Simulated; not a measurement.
A series of calculations on AlH2F3

### Relaxation

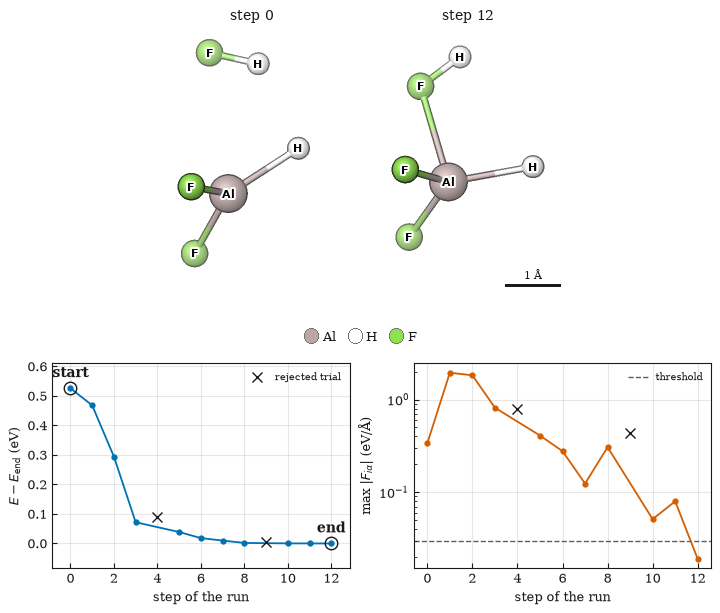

First and last geometry of a relaxation of AlH₂F₃, with the history of the run. Style: ball-and-stick. Shown from a free direction.

The run was meant to prepare an end point of a later path (reaction) calculation, from a guessed geometry; whether the relaxed structure still is that end point isn't judged here.

Level of theory: RKS BHLYP-D4/def2-SVP.

Input file:
```yaml
crystal:
  periodic: [false, false, false]
  atoms:
    - { symbol: Al, position_ang: [0.000952, 0.2356, -0.082531] }
    - { symbol: H, position_ang: [0.017366, 0.19824, 1.476143] }
    - { symbol: F, position_ang: [1.405694, 0.361145, -0.921897] }
    - { symbol: F, position_ang: [-1.420465, 0.27102, -0.901802] }
    - { symbol: F, position_ang: [0.057612, -2.33014, 1.220155] }
    - { symbol: H, position_ang: [0.066641, -1.634365, 1.821933] }
basis:
  gaussian: { orbitals: def2-SVP }
hamiltonian:
  xc: { name: BHLYP }
  dispersion: d4
relax:
  f_tol: 0.03
  max_steps: 50
```

Launched with:
```bash
dft run input.yaml --threads 1 --pin off --max-ram 2048MiB --backend cpu --events-out ev --progress --plain --runs-dir out
```

What do the curves and the structures tell?

Answer. It converged. The atom that moves furthest after the best rigid fit is F5 (0.69 Å). Largest moves by element: F 0.69 Å, H 0.50 Å, Al 0.25 Å. Among the contacts that change: Al1–F5 2.878 → 2.002 Å, Al1–F3 1.641 → 1.652 Å, F5–H6 0.920 → 0.925 Å, Al1–H2 1.559 → 1.564 Å. New bonds form, among them: Al1–F5 (2.88 → 2.00 Å). Over 10 accepted moves (12 points after the start) the energy falls by 0.526 eV. The largest force component goes from 0.34 to 0.019 eV/Å. The line search rejected the trial steps at points 4, 9 of the run, counted from 0.

### Relaxation

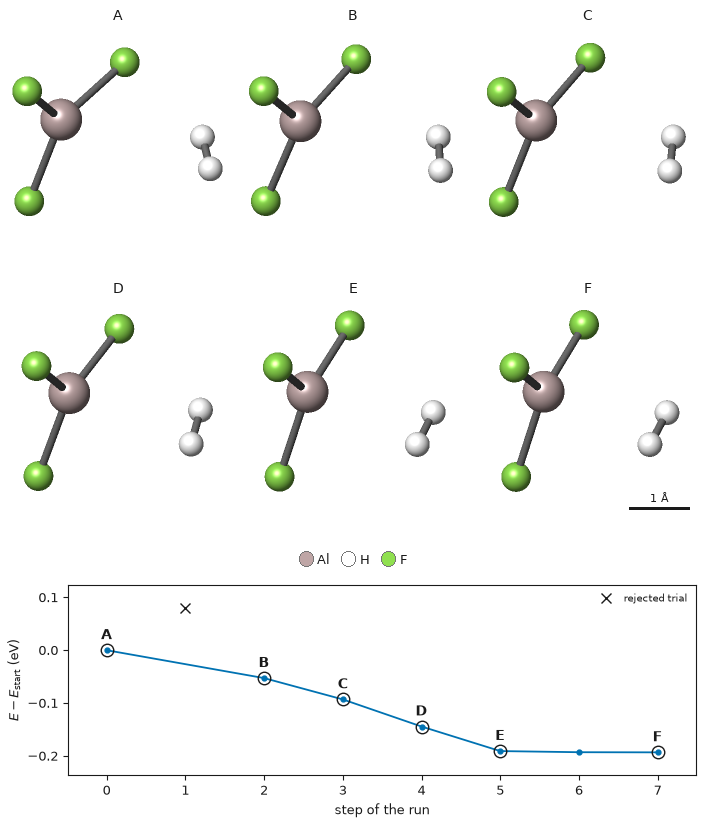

Frames of a relaxation of AlH2F3, marked on the history of the run. Style: ball-and-stick. Shown from a free direction.

The run was meant to prepare an end point of a later path (reaction) calculation, from a guessed geometry; whether the relaxed structure still is that end point isn't judged here.

Computed with RKS BHLYP-D4/def2-SVP.

The input:
```yaml
crystal:
  periodic: [false, false, false]
  atoms:
    - { symbol: Al, position_ang: [0.021203, -0.528419, -0.408841] }
    - { symbol: H, position_ang: [0.011008, -0.027868, 2.298981] }
    - { symbol: F, position_ang: [1.422808, 0.19667, -0.823938] }
    - { symbol: F, position_ang: [-1.406466, 0.154813, -0.805179] }
    - { symbol: F, position_ang: [0.053315, -2.010881, 0.344077] }
    - { symbol: H, position_ang: [0.025931, -0.682815, 2.006901] }
basis:
  gaussian: { orbitals: def2-SVP }
hamiltonian:
  xc: { name: BHLYP }
  dispersion: d4
relax:
  f_tol: 0.03
  max_steps: 50
```

Run as
```bash
dft run input.yaml --threads 1 --pin off --max-ram 2048MiB --backend cpu --events-out ev --progress --plain --runs-dir out
```

> Describe the path.

The largest move after the best rigid fit is that of H2, 0.52 Å. Largest moves by element: H 0.52 Å, F 0.30 Å, Al 0.21 Å. Some distances before and after: Al1–H2 2.754 → 2.154 Å, Al1–H6 2.421 → 2.140 Å, H2–H6 0.717 → 0.760 Å, Al1–F5 1.663 → 1.640 Å. The energy falls by 0.193 eV in 6 accepted moves (7 points after the start). The largest force component goes from 1.5 to 0.022 eV/Å. The line search rejected the trial step at point 1 of the run, counted from 0. Cost: 19 s on 1 thread of Arm Neoverse V2, with other jobs on the host, peak memory 0.12 GiB. From step 0 to 2: F5 moves most (0.09 Å), energy −0.053 eV. From step 2 to 3: H2 moves most (0.10 Å), energy −0.040 eV. From step 3 to 4: H2 moves most (0.15 Å), energy −0.051 eV. From step 4 to 5: H2 moves most (0.15 Å), energy −0.046 eV. From step 5 to 7: H2 moves most (0.04 Å), energy −0.002 eV.

```tsv
step	E − E(0), eV	largest force component, eV/Å	note
0	0.0000	1.5266	
1	0.0801	1.9867	rejected
2	-0.0528	1.0537	
3	-0.0931	0.9391	
4	-0.1444	0.6507	
5	-0.1909	0.0705	
6	-0.1930	0.0344	
7	-0.1933	0.0222
```

### Path

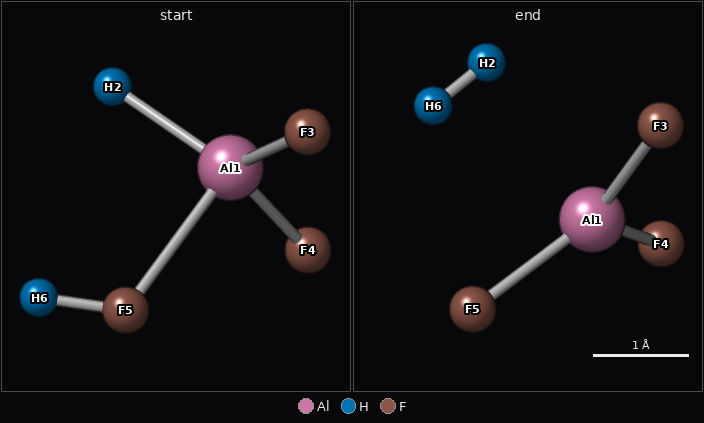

The two relaxed end points of a path for AlH₂F₃. Style: ball-and-stick. Shown from a free direction.

Level of theory: RKS BHLYP-D4/def2-SVP.

Run with 5 movable images; climbing image; force threshold 0.05 eV/Å; iteration limit 60.

Start:
```xyz
6

Al    0.0037    0.0828    0.1133
H    -0.0003    0.6879    1.5558
F     1.4090    0.0579   -0.7550
F    -1.4105   -0.0115   -0.7352
F     0.0550   -1.8125    0.7561
H     0.0709   -1.9031    1.6770
```

End:
```xyz
6

Al    0.0192   -0.6011   -0.2078
H     0.0124    0.1625    1.8065
F     1.4089    0.1979   -0.5380
F    -1.4115    0.1337   -0.5114
F     0.0593   -2.2051    0.1302
H     0.0395   -0.5864    1.9325
```

### Predict the minimum-energy path and its barrier.

The energy climbs by 34.2 kJ/mol to image 3 and then falls by 131.3 kJ/mol, so the end point sits at −97.1 kJ/mol. Breaking: Al1–H2 (1.56 → 1.68 at the top → 2.15 Å), F5–H6 (0.93 → 1.09 at the top → 2.42 Å). Forming: H2–H6 (2.59 → 1.15 at the top → 0.76 Å). The band converged in 9 iterations. The largest component of the band force went from 4.6 to 0.024 eV/Å. The climbing image converged on the top of the path. Its vibrational analysis gives one imaginary mode (1048i cm⁻¹), as a transition state must have.

Energies of the converged images:

```
image  path (Å)  E (kJ/mol)
    0      0.00         0.0
    1      0.37         3.8
    2      0.74        16.0
    3      1.11        34.2
    4      1.50       -35.6
    5      1.90       -88.4
    6      2.30       -97.1
```

The geometry at the top of the path:

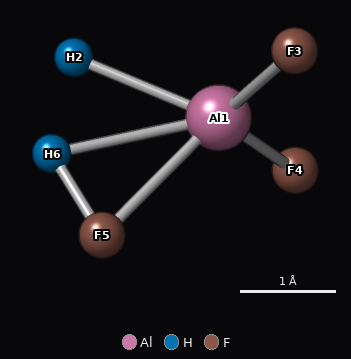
